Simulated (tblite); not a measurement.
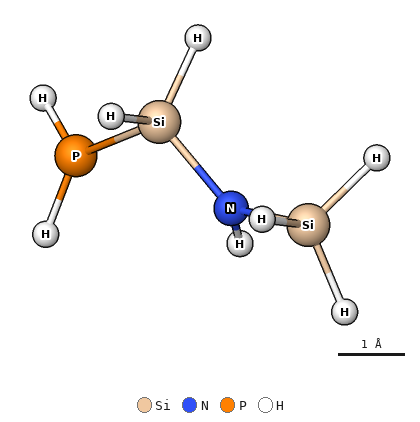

Fig. 1: The structure as given in the input (ball-and-stick view, seen at a tilt).

Saddle-point search of Si₂PNH₈

The run: saddle-point search of Si₂PNH₈. Method and program: GFN2-xTB saddle search (eigenvector following) and harmonic vibrations, gas phase (tblite 0.8.0).

What the program printed:
```
step      E/eV     max force
  0    -353.21012   0.2146
  1    -353.20785   0.1145
  2    -353.20806   0.0563
  3    -353.20808   0.0107
  4    -353.20763   0.0972
  5    -353.20808   0.0277
  6    -353.20812   0.0046
  7    -353.20816   0.0073
  8    -353.20820   0.0102
  9    -353.20823   0.0088
 10    -353.20825   0.0124
 11    -353.20826   0.0024
lowest wavenumbers (cm-1): -754.6 34.5 48.1 78.5 128.2 206.9
```

Trajectory as extended XYZ (Å, eV, eV/Å), 9 of the 12 frames kept, from step=0 to step=11:
```
12
Properties=species:S:1:pos:R:3:forces:R:3 step=0 energy=-353.21012
Si   -2.2295    0.2379    0.2800   -0.0180   0.0040   0.0000
N    -0.5191    0.4357    0.0702   -0.0170  -0.0160  -0.0060
Si    0.6524   -0.8041   -0.1817    0.0170  -0.0300   0.0500
P     2.5770    0.2302   -0.1410   -0.0710   0.1360  -0.1500
H    -2.8497   -0.2706   -0.9486    0.0020   0.0040   0.0060
H    -2.7378    1.5678    0.6107    0.0060  -0.0100   0.0020
H    -2.4164   -0.7289    1.3587   -0.0090   0.0040   0.0020
H    -0.2159    1.3660   -0.1712    0.0090  -0.0040   0.0000
H     0.4943   -1.7698    0.9104    0.0050   0.0090  -0.0180
H     0.6310   -1.4451   -1.4994    0.0080   0.0000   0.0020
H     3.6429   -0.0955   -0.8933    0.0290  -0.0630   0.0500
H     2.9709    1.2764    0.6053    0.0390  -0.0330   0.0620
12
Properties=species:S:1:pos:R:3:forces:R:3 step=1 energy=-353.20785
Si   -2.2440    0.2322    0.2760   -0.0040   0.0010   0.0000
N    -0.5347    0.4395    0.0587   -0.0040  -0.0080  -0.0030
Si    0.6555   -0.7864   -0.1735    0.0070  -0.0070   0.0200
P     2.5924    0.2262   -0.1142    0.0480   0.0520  -0.0900
H    -2.8631   -0.2868   -0.9484    0.0010   0.0020   0.0020
H    -2.7578    1.5613    0.6005    0.0020  -0.0040   0.0010
H    -2.4259   -0.7269    1.3623   -0.0030   0.0020   0.0000
H    -0.2393    1.3718   -0.1854    0.0030  -0.0030   0.0000
H     0.4982   -1.7483    0.9206    0.0000   0.0030  -0.0070
H     0.6613   -1.4314   -1.4901    0.0020   0.0040   0.0030
H     3.6028   -0.0890   -0.9507   -0.0510   0.0060   0.0790
H     3.0546    1.2378    0.6441    0.0000  -0.0480  -0.0080
12
Properties=species:S:1:pos:R:3:forces:R:3 step=3 energy=-353.20808
Si   -2.2401    0.2343    0.2814    0.0030   0.0010  -0.0010
N    -0.5312    0.4343    0.0553   -0.0010  -0.0020   0.0000
Si    0.6560   -0.7926   -0.1843    0.0020   0.0020  -0.0010
P     2.5909    0.2235   -0.1114   -0.0080   0.0010   0.0070
H    -2.8706   -0.2618   -0.9463    0.0000   0.0000  -0.0020
H    -2.7429    1.5614    0.6294    0.0000   0.0010   0.0010
H    -2.4220   -0.7387    1.3550    0.0000  -0.0020   0.0010
H    -0.2333    1.3666   -0.1852    0.0000   0.0000   0.0000
H     0.4997   -1.7600    0.9050    0.0000  -0.0010   0.0000
H     0.6537   -1.4354   -1.5021   -0.0010   0.0000   0.0010
H     3.6344   -0.1256   -0.8849    0.0050  -0.0020  -0.0040
H     3.0054    1.2941    0.5883    0.0000   0.0010  -0.0030
12
Properties=species:S:1:pos:R:3:forces:R:3 step=4 energy=-353.20763
Si   -2.2330    0.2350    0.2967    0.0030  -0.0070  -0.0010
N    -0.5280    0.4331    0.0421   -0.0110   0.0010   0.0010
Si    0.6541   -0.7948   -0.2132    0.0110  -0.0050   0.0030
P     2.5846    0.2262   -0.0985    0.0710   0.0170  -0.0180
H    -2.8782   -0.2917   -0.9112    0.0050   0.0040   0.0080
H    -2.7325    1.5696    0.6201   -0.0010  -0.0020   0.0000
H    -2.4009   -0.7124    1.3963    0.0010   0.0070  -0.0090
H    -0.2320    1.3649   -0.2025   -0.0010  -0.0020   0.0020
H     0.4812   -1.7856    0.8534    0.0040   0.0080  -0.0060
H     0.6551   -1.4131   -1.5435   -0.0020   0.0020   0.0060
H     3.6622   -0.1617   -0.8121   -0.0690   0.0380   0.0570
H     2.9674    1.3307    0.5723   -0.0100  -0.0620  -0.0410
12
Properties=species:S:1:pos:R:3:forces:R:3 step=6 energy=-353.20812
Si   -2.2392    0.2344    0.2819    0.0020   0.0000   0.0000
N    -0.5302    0.4339    0.0569    0.0000  -0.0010   0.0000
Si    0.6558   -0.7934   -0.1859    0.0010   0.0010  -0.0010
P     2.5895    0.2246   -0.1116   -0.0020   0.0010   0.0040
H    -2.8692   -0.2600   -0.9467    0.0000   0.0000  -0.0010
H    -2.7415    1.5613    0.6314    0.0000   0.0010   0.0000
H    -2.4220   -0.7400    1.3543    0.0000  -0.0010   0.0010
H    -0.2315    1.3666   -0.1810    0.0000   0.0000   0.0000
H     0.5000   -1.7631    0.9017    0.0000   0.0000   0.0000
H     0.6508   -1.4344   -1.5046    0.0000   0.0000   0.0000
H     3.6383   -0.1339   -0.8739    0.0010   0.0000   0.0000
H     2.9991    1.3041    0.5775   -0.0010  -0.0010  -0.0030
12
Properties=species:S:1:pos:R:3:forces:R:3 step=7 energy=-353.20816
Si   -2.2378    0.2347    0.2826    0.0010   0.0000   0.0000
N    -0.5287    0.4332    0.0587    0.0000   0.0000   0.0000
Si    0.6557   -0.7949   -0.1877    0.0010   0.0010   0.0000
P     2.5877    0.2259   -0.1124    0.0050   0.0030   0.0010
H    -2.8681   -0.2556   -0.9476    0.0000   0.0000   0.0000
H    -2.7389    1.5611    0.6358    0.0000   0.0000   0.0000
H    -2.4219   -0.7427    1.3521    0.0000   0.0000   0.0000
H    -0.2289    1.3661   -0.1765    0.0000   0.0000   0.0000
H     0.5006   -1.7668    0.8982    0.0000   0.0000   0.0000
H     0.6468   -1.4346   -1.5071    0.0000   0.0000   0.0000
H     3.6444   -0.1440   -0.8588   -0.0040   0.0020   0.0040
H     2.9890    1.3176    0.5628   -0.0020  -0.0050  -0.0050
12
Properties=species:S:1:pos:R:3:forces:R:3 step=8 energy=-353.20820
Si   -2.2367    0.2350    0.2826    0.0000   0.0000   0.0000
N    -0.5272    0.4323    0.0609    0.0000   0.0000   0.0000
Si    0.6556   -0.7966   -0.1882    0.0010   0.0000   0.0000
P     2.5860    0.2273   -0.1139    0.0080   0.0040   0.0010
H    -2.8669   -0.2483   -0.9504    0.0000   0.0000   0.0000
H    -2.7361    1.5604    0.6420    0.0000   0.0000   0.0000
H    -2.4225   -0.7475    1.3471    0.0000   0.0000  -0.0010
H    -0.2262    1.3655   -0.1716    0.0000  -0.0010   0.0000
H     0.5024   -1.7694    0.8973    0.0000   0.0000   0.0000
H     0.6425   -1.4364   -1.5076    0.0000   0.0000   0.0000
H     3.6497   -0.1529   -0.8453   -0.0070   0.0040   0.0060
H     2.9794    1.3306    0.5472   -0.0020  -0.0080  -0.0060
12
Properties=species:S:1:pos:R:3:forces:R:3 step=10 energy=-353.20825
Si   -2.2349    0.2360    0.2798   -0.0020  -0.0010   0.0000
N    -0.5241    0.4300    0.0679   -0.0010   0.0000   0.0000
Si    0.6561   -0.8008   -0.1836    0.0010   0.0000   0.0000
P     2.5827    0.2308   -0.1201    0.0090   0.0060   0.0010
H    -2.8645   -0.2184   -0.9648    0.0010   0.0010   0.0030
H    -2.7300    1.5558    0.6655    0.0010  -0.0030  -0.0010
H    -2.4267   -0.7682    1.3228    0.0000   0.0030  -0.0030
H    -0.2200    1.3635   -0.1593    0.0000   0.0000   0.0000
H     0.5103   -1.7704    0.9060    0.0000   0.0000   0.0000
H     0.6314   -1.4468   -1.5000    0.0000   0.0000   0.0000
H     3.6593   -0.1711   -0.8203   -0.0070   0.0040   0.0050
H     2.9604    1.3597    0.5062   -0.0020  -0.0100  -0.0070
12
Properties=species:S:1:pos:R:3:forces:R:3 step=11 energy=-353.20826
Si   -2.2341    0.2363    0.2794    0.0000   0.0000   0.0000
N    -0.5230    0.4292    0.0697    0.0000   0.0000   0.0000
Si    0.6562   -0.8023   -0.1833    0.0000   0.0000   0.0000
P     2.5815    0.2319   -0.1219    0.0020   0.0010   0.0000
H    -2.8637   -0.2102   -0.9678    0.0000   0.0000   0.0000
H    -2.7278    1.5545    0.6721    0.0000   0.0000   0.0000
H    -2.4274   -0.7734    1.3165    0.0000   0.0000   0.0000
H    -0.2178    1.3628   -0.1553    0.0000   0.0000   0.0000
H     0.5127   -1.7717    0.9068    0.0000   0.0000   0.0000
H     0.6274   -1.4491   -1.4992    0.0000   0.0000   0.0000
H     3.6634   -0.1774   -0.8087   -0.0020   0.0010   0.0010
H     2.9529    1.3694    0.4917    0.0000  -0.0020  -0.0010
```

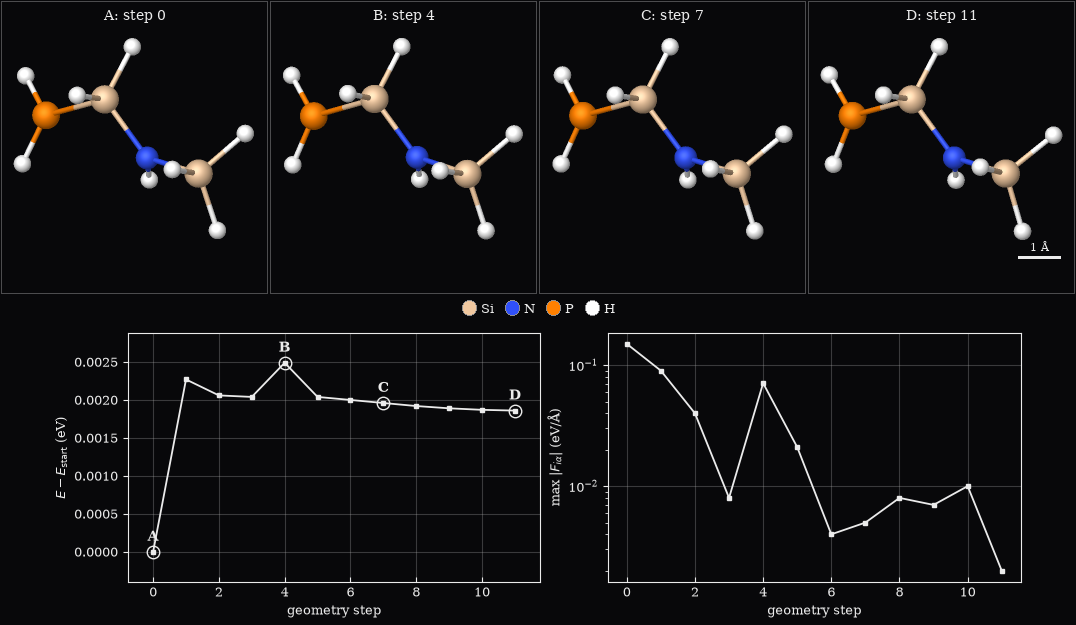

Fig. 2: Frames of the saddle-point search (ball-and-stick view, seen at a tilt) above the curves, on which the letters mark them (steps are counted from 0).

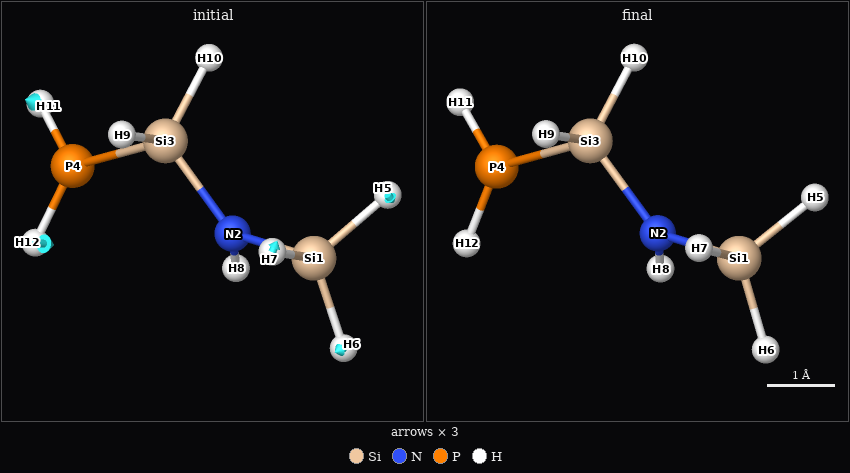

Fig. 3: Before (left) and after (right) the saddle-point search, at one scale (ball-and-stick view, seen at a tilt). The teal arrows give the displacements, magnified 3 times. Over 11 geometry steps the energy rises by 0.002 eV. The largest force component goes from 0.15 to 0.002 eV/Å. The atom that moves furthest after the best rigid fit is H12 (0.15 Å). By element the largest moves are H 0.15 Å, P 0.02 Å, N 0.01 Å. Si stays in place. (Atoms are counted from 1 in the order of the input.)

The run was set up as follows.

The input:
```
{"job": {"xc": "GFN2-xTB", "basis": "xTB", "kind": "saddle"}, "charge": 0, "multiplicity": 1}
Si    -2.229547     0.237915     0.280004
N     -0.519119     0.435702     0.070171
Si     0.652354    -0.804095    -0.181715
P      2.576984     0.230180    -0.141027
H     -2.849690    -0.270635    -0.948593
H     -2.737780     1.567847     0.610665
H     -2.416379    -0.728917     1.358712
H     -0.215942     1.366037    -0.171155
H      0.494271    -1.769840     0.910366
H      0.631016    -1.445127    -1.499417
H      3.642927    -0.095495    -0.893286
H      2.970906     1.276427     0.605276
```

The first line tells a small driver script what to run in tblite; the rest is the geometry in Å.

Run as:
```bash
OMP_NUM_THREADS=1 python <driver script> task.json out
```

Results in brief:

```csv
quantity,value
outcome,converged
total energy,−353.2083 eV
point group,C1
hardware,"1 CPU thread, shared host"
wall time,2.6 s
peak memory,0.19 GiB
```

Hardware used: one thread of Arm Neoverse V1. The machine was shared with other jobs.
